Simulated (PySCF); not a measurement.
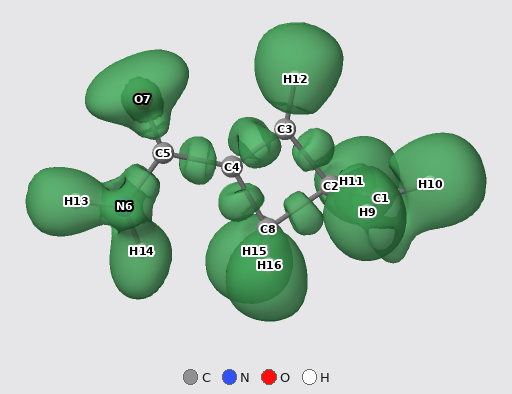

The picture shows: C6H8NO (doublet). Isosurface of the electron localisation function at 0.75 (green), seen across its widest extent. Core shells and regions of very low density are left out.

Geometry: GFN2-xTB.

These are results of PySCF 2.14.0, density-fitted response routines, UKS B3LYP, pcH-1 on C H N O, non-relativistic, mean-field spin-orbit, GIAO, not measurements.

```yaml
atoms:
  - { symbol: C, position_ang: [-2.3162, 0.4466, -1.1106] }
  - { symbol: C, position_ang: [-1.5808, -0.1827, -0.0213] }
  - { symbol: C, position_ang: [-0.7125, 0.7955, 0.7735] }
  - { symbol: C, position_ang: [0.4365, 0.1959, 0.4450] }
  - { symbol: C, position_ang: [1.8437, 0.4678, 0.7728] }
  - { symbol: N, position_ang: [2.7166, -0.4226, 0.2310] }
  - { symbol: O, position_ang: [2.2070, 1.3979, 1.4632] }
  - { symbol: C, position_ang: [-0.2280, -0.8760, -0.3854] }
  - { symbol: H, position_ang: [-1.7791, 0.9100, -1.9159] }
  - { symbol: H, position_ang: [-3.3690, 0.6327, -1.0279] }
  - { symbol: H, position_ang: [-2.2309, -0.7844, 0.6167] }
  - { symbol: H, position_ang: [-0.9759, 1.6696, 1.3372] }
  - { symbol: H, position_ang: [3.7002, -0.3071, 0.4067] }
  - { symbol: H, position_ang: [2.4094, -1.1878, -0.3406] }
  - { symbol: H, position_ang: [-0.1323, -1.8922, -0.0049] }
  - { symbol: H, position_ang: [0.0037, -0.8542, -1.4486] }
```

**Describe the localisation domains.**

At this value the surface marks out five regions between bonded C–C atoms (shared pairs), four regions around hydrogen nuclei, one region on O in which the atom's valence shell and bonds are merged, one joined region spread over several atoms (C, H), in which their bonds and any lone pairs are merged and one joined region spread over several atoms (H, N), in which their bonds and any lone pairs are merged.

Values along some short contacts:
C–O (1.21 Å): the ELF peaks at about 0.85 between the atoms (a multiple bond). C–C (1.34 Å): the ELF peaks at about 0.90 between the atoms; a short, multiple covalent bond.

Timing: the PySCF run behind this (16 atoms in its input) took 75 s of wall time on one thread of Arm Neoverse V2, with a peak memory of 0.96 GiB. The host was shared with other jobs.
